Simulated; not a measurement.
# Two runs on Mo2N

System: Mo2N (slab, 6 atoms in the cell).
Method of the first run: DFT PBE+D3(BJ), scalar-relativistic, plane waves, PAW, PAW set soft_1, no spin polarisation.

Text and figures count atoms from 1; the logs count them from 0 in places.

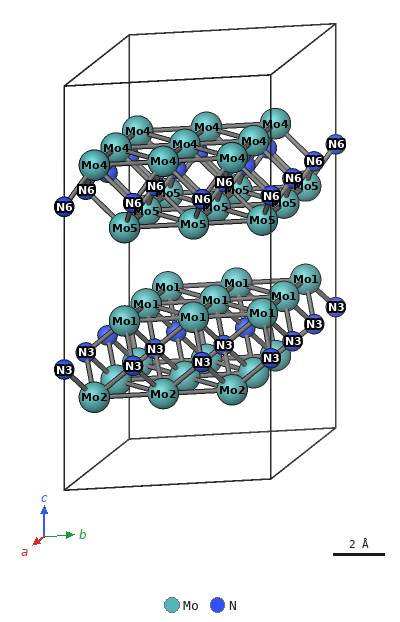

The structure (ball-and-stick view of the 3 × 3 repeat of the cell, with the vacuum cut short, seen slightly off an axis; atoms are numbered from 1 in the order of the input). Near neighbours in the crystal (not all of them lie inside the picture): Mo has 6 Mo at 2.77 Å and 3 N at 2.13 Å; N has 6 Mo at 2.13 Å.

### Input file, the first run
```yaml
crystal:
  lattice:
    - [2.7716718394, 0.0, 0.0]
    - [-1.3858359197, 2.4003382239, 0.0]
    - [0.0, 0.0, 23.141746804]
  atoms:
    - { symbol: Mo, position: [0.3333333333, 0.6666666667, 0.3163492136] }
    - { symbol: Mo, position: [0.6666666667, 0.3333333333, 0.1944537739] }
    - { symbol: "N", position: [0.0, 0.0, 0.2554014937] }
    - { symbol: Mo, position: [0.6666666667, 0.3333333333, 0.6024500623] }
    - { symbol: Mo, position: [0.3333333333, 0.6666666667, 0.4805546226] }
    - { symbol: "N", position: [1.0, 1.0, 0.5415023425] }
basis:
  ecutwfc: 420
kpoints:
  mp_grid: { grid: [12, 12, 1] }
hamiltonian:
  xc: pbe
  pseudopotentials: { kind: paw, paw: { folder: soft_1 } }
  dispersion: d3bj
scf:
  occupations: { method: gaussian, width: 0.1 }
output:
  forces: true
  eigenvalues: true
efield:
  axis: 3
  dipole_correction: true
  ramp_width: 0.04
```

Launched with:
```bash
dft run input.yaml --threads 1 --pin off --max-ram 3072MiB --backend cpu --events-out ev --progress --plain --runs-dir out
```

Hardware: 1 thread of Arm Neoverse V1, 24 GiB of memory available, shared host.

### Output, shortened to warnings, some set-up lines, iterations and results (the first run)
```
Basis set: ecut = 420 eV, 3017 PW (Γ), exchange–correlation on 40×40×320 points (8 copies of the dense FFT grid, shifted against one another)
Symmetry: 6 space group operations
k-points: 19 of 144 (time reversal used)
Initial density: superposition of atomic densities (neutral atoms: chi_scale 0, normalization atom)
[...]
SCF iter   1: F=—  HF=-20598.038637 eV  |F-HF|=—  |Δ(HF+E_count)|=         —  Δρ=1.22e-1  dr2=3.11e1  ethr=3.10e-3  p=-0.000 e·Å  D=-2.12e-6 V/Å  ΔV_dip=0.00 eV  …
SCF iter   2: F=—  HF=-20592.050389 eV  |F-HF|=—  |Δ(HF+E_count)|=    5.99e0  Δρ=7.53e-2  dr2=1.45e1  ethr=3.10e-3  p=-0.001 e·Å  D=-1.70e-3 V/Å  ΔV_dip=0.04 eV  …
SCF iter   3: F=—  HF=-20590.793186 eV  |F-HF|=—  |Δ(HF+E_count)|=    1.26e0  Δρ=1.34e-2  dr2=4.56e-1  ethr=3.10e-3  p=0.000 e·Å  D=1.48e-4 V/Å  ΔV_dip=-0.00 eV  …
SCF iter   4: F=—  HF=-20590.736336 eV  |F-HF|=—  |Δ(HF+E_count)|=   5.69e-2  Δρ=4.25e-3  dr2=1.09e-1  ethr=6.91e-4  p=0.000 e·Å  D=1.26e-4 V/Å  ΔV_dip=-0.00 eV  …
SCF iter   5: F=—  HF=-20590.726441 eV  |F-HF|=—  |Δ(HF+E_count)|=   9.89e-3  Δρ=1.58e-3  dr2=7.60e-3  ethr=1.65e-4  p=0.000 e·Å  D=7.12e-5 V/Å  ΔV_dip=-0.00 eV  …
SCF iter   6: F=—  HF=-20590.726038 eV  |F-HF|=—  |Δ(HF+E_count)|=   4.03e-4  Δρ=4.39e-4  dr2=1.68e-3  ethr=1.15e-5  p=0.000 e·Å  D=2.50e-5 V/Å  ΔV_dip=-0.00 eV  …
SCF iter   7: F=—  HF=-20590.726046 eV  |F-HF|=—  |Δ(HF+E_count)|=   7.77e-6  Δρ=1.20e-4  dr2=2.78e-5  ethr=2.55e-6  p=0.000 e·Å  D=7.91e-6 V/Å  ΔV_dip=-0.00 eV  …
SCF iter   8: F=—  HF=-20590.726061 eV  |F-HF|=—  |Δ(HF+E_count)|=   1.50e-5  Δρ=4.65e-5  dr2=6.85e-6  ethr=4.22e-8  p=0.000 e·Å  D=5.29e-6 V/Å  ΔV_dip=-0.00 eV  …
SCF iter   9: F=—  HF=-20590.726062 eV  |F-HF|=—  |Δ(HF+E_count)|=   9.96e-7  Δρ=1.70e-5  dr2=2.11e-6  ethr=1.04e-8  p=0.000 e·Å  D=1.09e-6 V/Å  ΔV_dip=-0.00 eV  …
SCF iter  10: F=-20590.726062 eV  HF=-20590.726062 eV  |F-HF|=1.41e-8  |Δ(HF+E_count)|=   5.44e-9  Δρ=5.15e-6  dr2=9.43e-8  ethr=1.52e-10  p=-0.000 e·Å  D=-3.65e-7 V/Å  …
SCF 1 converged in 10 iterations: F = -20590.726062 eV  dr2 = 9.43e-8
SCF converged after 10 iterations
Free energy (F): -20590.726062 eV
Harris-Foulkes:  -20590.726062 eV  (|F-HF|=1.41e-8)
Internal energy: -20590.708382 eV  (E = F + TS)
E sigma→0 (E₀):  -20590.717222 eV
Entropy (-TS):   -0.017680 eV (-2.947 meV/atom)
Fermi energy:    7.102042 eV
Dipole field:    D = -0.000038 V/Å  (p = -0.000033 e·Å, saw-weighted, corrected)
Work function:   Φ+ = 5.1565 eV   Φ− = 5.1556 eV
Levels:          The Fermi level and band energies are counted from a zero that moves with the ramp; work functions are not
--- Per-component energies (eV) ---
  E_band       = -1050.998391
  E_kinetic    = 1944.766756
  E_local      = -54432.463610  (includes V_loc(G=0)·N_el)
  E_nonlocal   = 666.446071
  E_hartree    = 26236.832031
  E_xc         = -819.716154
  E_vxc        = -1024.212427  (∫ρ·V_xc dr)
  E_paw        = -13103.566178  (= ΣΔE_a)
  E_vpaw       = -679.131627  (= ΣTr[D̂ρ^β])
  E_aug_tail   = 0.002027  (compensation charges beyond the density's cutoff)
  E_efield     = 0.000000  (sawtooth field / dipole correction)
  E_vefield    = 0.000000  (∫n·V_field dr)
  E_ewald      = 18919.365662
  E_disp       = -2.374986  (pairwise vdW)
  E_smearing   = -0.017680  (= −TS)
  E_closure    = 0.000000  (closes the sum)
  Σ components = -20590.726062   (vs F -20590.726062, Δ=0.00e0)
--- Forces (eV/Å), atoms counted from 1 ---
  atom   1  Mo     0.00000000     0.00000000     0.78378542
  atom   2  Mo    -0.00000000    -0.00000000    -0.00262875
  atom   3  N     -0.00000000     0.00000000     0.05984013
  atom   4  Mo     0.00000000    -0.00000000     0.00263814
  atom   5  Mo    -0.00000000     0.00000000    -0.78378404
  atom   6  N      0.00000000     0.00000000    -0.05987193
  max |Σ_I F_I| component: 2.10e-5 eV/Å
```

The input of the second run differs as follows (lines with − go, lines with + come):
```diff
-    - { symbol: Mo, position: [0.6666666667, 0.3333333333, 0.6024500623] }
-    - { symbol: Mo, position: [0.3333333333, 0.6666666667, 0.4805546226] }
-    - { symbol: "N", position: [1.0, 1.0, 0.5415023425] }
+    - { symbol: Mo, position: [0.8333333333, 0.6666666667, 0.6024500623] }
+    - { symbol: Mo, position: [0.5, 1.0, 0.4805546226] }
+    - { symbol: "N", position: [1.1666666667, 1.3333333333, 0.5415023425] }
```

Predict how the results change.

With the same functional and potentials, the second run lies 13.0 meV per atom lower. The largest force goes from 0.784 to 1.002 eV/Å. The SCF takes 11 iterations against 10. The irreducible k-points go from 19 to 43. On the same kind of shared host the second run took about 2.2 times as long.

### Output, shortened to warnings, some set-up lines, iterations and results (the second run)
```
Basis set: ecut = 420 eV, 3017 PW (Γ), exchange–correlation on 40×40×320 points (8 copies of the dense FFT grid, shifted against one another)
Symmetry: 2 space group operations
k-points: 43 of 144 (time reversal used)
Initial density: superposition of atomic densities (neutral atoms: chi_scale 0, normalization atom)
[...]
SCF iter   1: F=—  HF=-20598.139783 eV  |F-HF|=—  |Δ(HF+E_count)|=         —  Δρ=1.23e-1  dr2=3.11e1  ethr=3.10e-3  p=-0.000 e·Å  D=-2.12e-6 V/Å  ΔV_dip=0.00 eV  …
SCF iter   2: F=—  HF=-20592.891180 eV  |F-HF|=—  |Δ(HF+E_count)|=    5.25e0  Δρ=8.22e-2  dr2=2.34e1  ethr=3.10e-3  p=-0.001 e·Å  D=-9.45e-4 V/Å  ΔV_dip=0.02 eV  …
SCF iter   3: F=—  HF=-20590.872189 eV  |F-HF|=—  |Δ(HF+E_count)|=    2.02e0  Δρ=1.33e-2  dr2=7.97e-1  ethr=3.10e-3  p=-0.001 e·Å  D=-7.40e-4 V/Å  ΔV_dip=0.02 eV  …
SCF iter   4: F=—  HF=-20590.825070 eV  |F-HF|=—  |Δ(HF+E_count)|=   4.71e-2  Δρ=6.01e-3  dr2=1.38e-1  ethr=1.21e-3  p=0.000 e·Å  D=3.77e-5 V/Å  ΔV_dip=-0.00 eV  …
SCF iter   5: F=—  HF=-20590.805667 eV  |F-HF|=—  |Δ(HF+E_count)|=   1.94e-2  Δρ=2.06e-3  dr2=1.78e-2  ethr=2.09e-4  p=-0.000 e·Å  D=-3.20e-4 V/Å  ΔV_dip=0.01 eV  …
SCF iter   6: F=—  HF=-20590.804111 eV  |F-HF|=—  |Δ(HF+E_count)|=   1.56e-3  Δρ=6.01e-4  dr2=2.82e-3  ethr=2.69e-5  p=-0.000 e·Å  D=-1.69e-4 V/Å  ΔV_dip=0.00 eV  …
SCF iter   7: F=—  HF=-20590.804130 eV  |F-HF|=—  |Δ(HF+E_count)|=   1.90e-5  Δρ=2.12e-4  dr2=2.93e-4  ethr=4.27e-6  p=-0.000 e·Å  D=-9.62e-5 V/Å  ΔV_dip=0.00 eV  …
SCF iter   8: F=—  HF=-20590.804133 eV  |F-HF|=—  |Δ(HF+E_count)|=   2.32e-6  Δρ=6.32e-5  dr2=9.46e-6  ethr=4.45e-7  p=-0.000 e·Å  D=-7.93e-5 V/Å  ΔV_dip=0.00 eV  …
SCF iter   9: F=—  HF=-20590.804136 eV  |F-HF|=—  |Δ(HF+E_count)|=   3.22e-6  Δρ=1.97e-5  dr2=3.41e-6  ethr=1.43e-8  p=-0.000 e·Å  D=-5.93e-5 V/Å  ΔV_dip=0.00 eV  …
SCF iter  10: F=—  HF=-20590.804136 eV  |F-HF|=—  |Δ(HF+E_count)|=   4.10e-8  Δρ=7.01e-6  dr2=2.47e-7  ethr=5.17e-9  p=-0.000 e·Å  D=-5.53e-5 V/Å  ΔV_dip=0.00 eV  …
SCF iter  11: F=-20590.804136 eV  HF=-20590.804136 eV  |F-HF|=7.82e-9  |Δ(HF+E_count)|=   8.69e-9  Δρ=1.90e-6  dr2=1.32e-8  ethr=1.52e-10  p=-0.000 e·Å  D=-5.07e-5 V/Å  …
SCF 1 converged in 11 iterations: F = -20590.804136 eV  dr2 = 1.32e-8
SCF converged after 11 iterations
Free energy (F): -20590.804136 eV
Harris-Foulkes:  -20590.804136 eV  (|F-HF|=7.82e-9)
Internal energy: -20590.784673 eV  (E = F + TS)
E sigma→0 (E₀):  -20590.794404 eV
Entropy (-TS):   -0.019463 eV (-3.244 meV/atom)
Fermi energy:    7.083505 eV
Dipole field:    D = -0.000066 V/Å  (p = -0.000056 e·Å, saw-weighted, corrected)
Work function:   Φ+ = 5.1490 eV   Φ− = 5.1475 eV
Levels:          The Fermi level and band energies are counted from a zero that moves with the ramp; work functions are not
--- Per-component energies (eV) ---
  E_band       = -1050.691965
  E_kinetic    = 1944.456175
  E_local      = -54431.891405  (includes V_loc(G=0)·N_el)
  E_nonlocal   = 666.212828
  E_hartree    = 26236.849545
  E_xc         = -819.685575
  E_vxc        = -1024.170295  (∫ρ·V_xc dr)
  E_paw        = -13103.477700  (= ΣΔE_a)
  E_vpaw       = -678.995136  (= ΣTr[D̂ρ^β])
  E_aug_tail   = 0.002014  (compensation charges beyond the density's cutoff)
  E_efield     = 0.000000  (sawtooth field / dipole correction)
  E_vefield    = 0.000000  (∫n·V_field dr)
  E_ewald      = 18919.124063
  E_disp       = -2.374619  (pairwise vdW)
  E_smearing   = -0.019463  (= −TS)
  E_closure    = 0.000000  (closes the sum)
  Σ components = -20590.804136   (vs F -20590.804136, Δ=0.00e0)
--- Forces (eV/Å), atoms counted from 1 ---
  atom   1  Mo     0.00000000    -0.08064317     0.99439496
  atom   2  Mo     0.00000000    -0.00445145     0.05969268
  atom   3  N      0.00000000    -0.04336438    -0.00148523
  atom   4  Mo     0.00000000    -0.00046068    -0.04205596
  atom   5  Mo     0.00000000     0.12655776    -0.99413966
  atom   6  N      0.00000000     0.00236337    -0.01643257
  max |Σ_I F_I| component: 2.58e-5 eV/Å
```

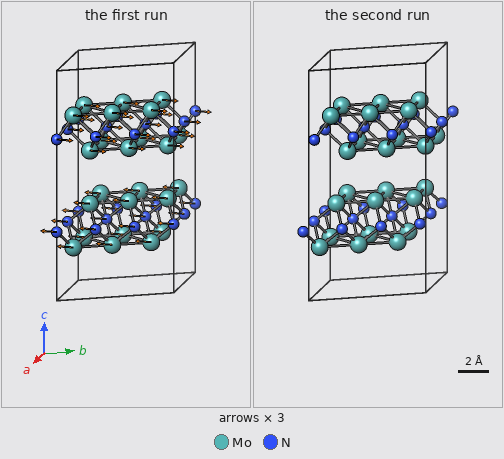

The two input geometries at one scale (ball-and-stick view of the 2 × 3 repeat of the cell, with the vacuum cut short, seen slightly off an axis). The orange arrows on the first give the shifts of the atoms relative to the cell, magnified 3 times. The largest moves, 0.40 Å, are those of Mo and N atoms. Largest moves by element: Mo 0.40 Å, N 0.40 Å. The lattice vectors keep their values.

### The two runs side by side

| quantity | the first run | the second run |
| --- | --- | --- |
| outcome | converged | converged |
| free energy per atom (eV) | −3431.7877 | −3431.8007 |
| energy per atom, smearing taken to zero (eV) | −3431.7862 | −3431.7991 |
| gap on the mesh (eV) | 0.00 | 0.00 |
| work function (eV) | 5.16 | 5.15 |
| largest force (eV/Å) | 0.784 | 1.002 |
| SCF iterations | 10 | 11 |
| irreducible k-points | 19 | 43 |
| plane waves at Γ | 3017 | 3017 |
| wall time (shared host) | 16 s | 36 s |
